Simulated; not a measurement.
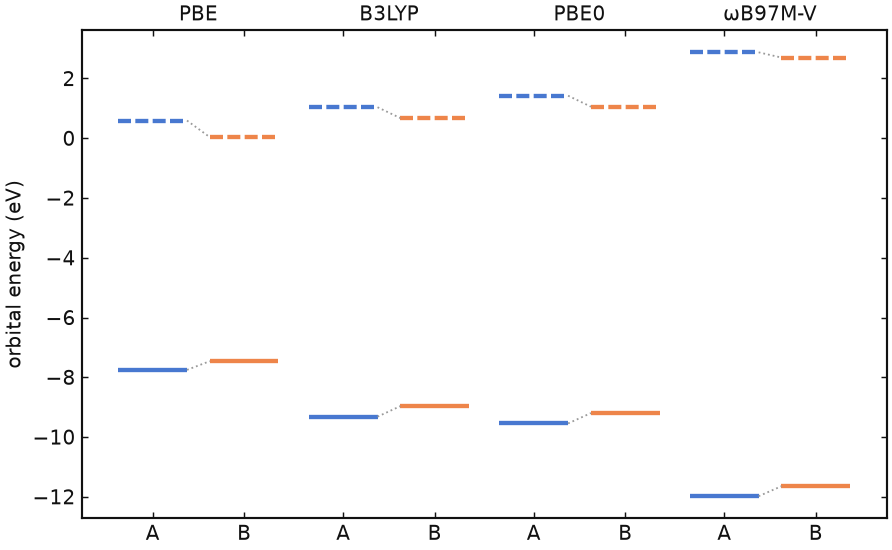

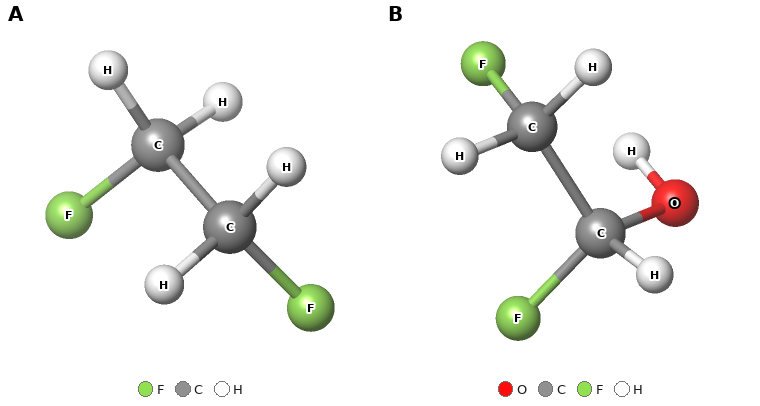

One change: A, C₂H₄F₂ (SMILES FCCF), becomes B, C₂H₄F₂O (SMILES O[C@H](F)CF). H on C is replaced by OH. HOMO (solid) and LUMO (dashed) computed in def2-TZVPP at PBE0-D4/def2-TZVP geometries, both minima by their frequencies, gas phase. Empty levels above zero depend strongly on the basis.

What does the change do to HOMO and LUMO?

PBE: the HOMO rises by 0.29 eV, the LUMO falls by 0.56 eV, and the separation goes from 8.35 to 7.50 eV. B3LYP: the HOMO rises by 0.35 eV, the LUMO falls by 0.36 eV, and the separation goes from 10.36 to 9.64 eV. PBE0: the HOMO rises by 0.35 eV, the LUMO falls by 0.37 eV, and the separation goes from 10.97 to 10.25 eV. ωB97M-V: the HOMO rises by 0.34 eV, the LUMO falls by 0.18 eV, and the separation goes from 14.86 to 14.35 eV.

Do the functionals agree on the effect?

They agree on the direction for both levels; the HOMO shift lies between 0.29 and 0.35 eV and the LUMO shift between −0.56 and −0.18 eV, while the separations themselves differ by up to 6.9 eV between functionals.

Note: one conformer of each flexible molecule.
